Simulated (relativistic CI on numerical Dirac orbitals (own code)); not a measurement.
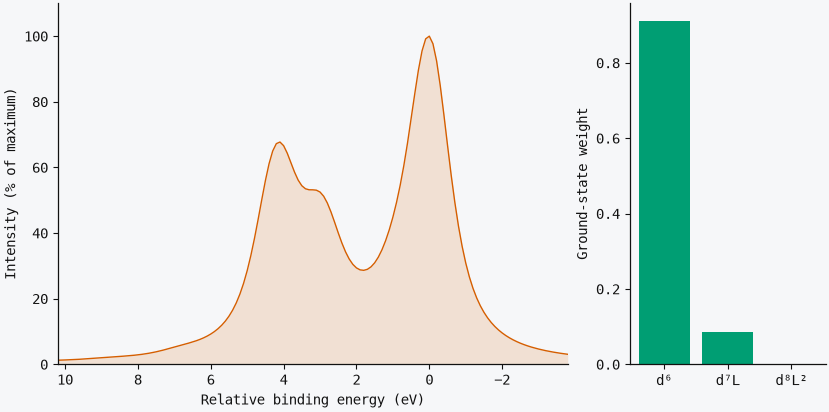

1s photoemission of nominal Co³⁺ (d⁶) with Δ = 4, U_dd = 5.8, U_pd = 6.8, 10Dq = −0.5 (ligand 0), V(eg) = 0.6, V(t2g) = −1.02 eV, final-state hopping scaled by 1. Charge-transfer multiplet model of a cubic metal–ligand cluster, up to 2 ligand holes (L), atomic integrals computed for Dirac–Coulomb–Breit ions and scaled by 0.7, 300 K, Voigt broadening (Lorentzian 1.1 eV, Gaussian 0.6 eV). Energies are counted from the highest peak in the lower part of the range.

Question: Describe the spectrum and the ground state.

Answer: The main maxima lie at 0.0 eV (100) and 4.1 eV (68), heights in % of the largest. The ground state is 91 % d⁶ and 9 % d⁷L, with 6.09 d electrons and S = 2.00.
